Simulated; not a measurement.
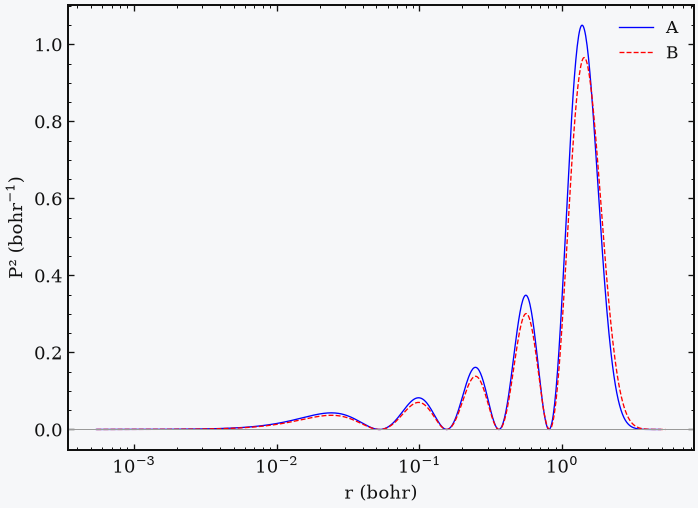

Two charge states of uranium were computed: U⁶⁺ in [Xe] 4f14 5d10 5f1 6s2 6p5 (5f5/2: 1, 6p1/2: 2, 6p3/2: 3); U⁹⁺ in [Xe] 4f14 5d10 6s1 6p4 (6p1/2: 2, 6p3/2: 2). The calculation used the in-house radial solver at this level: Dirac Kohn-Sham, relativistic LDA (MacDonald-Vosko exchange, VWN5 correlation), spin-unpolarised, spherical densities, finite nucleus.

The plot shows P² of the 6p1/2 orbital in both runs (large components where relativistic).

**Which curve belongs to which run?**

A is U⁹⁺ in [Xe] 4f14 5d10 6s1 6p4 (6p1/2: 2, 6p3/2: 2) (⟨r⟩ = 1.45 bohr, eigenvalue −138.2 eV); B is U⁶⁺ in [Xe] 4f14 5d10 5f1 6s2 6p5 (5f5/2: 1, 6p1/2: 2, 6p3/2: 3) (⟨r⟩ = 1.53 bohr, eigenvalue −92.9 eV). Fewer electrons screen less, so the orbital shrinks.

Timing: of two timed runs behind this, the shorter needed 0.18 s of wall time and the longer 0.19 s, on one thread (processor not recorded).
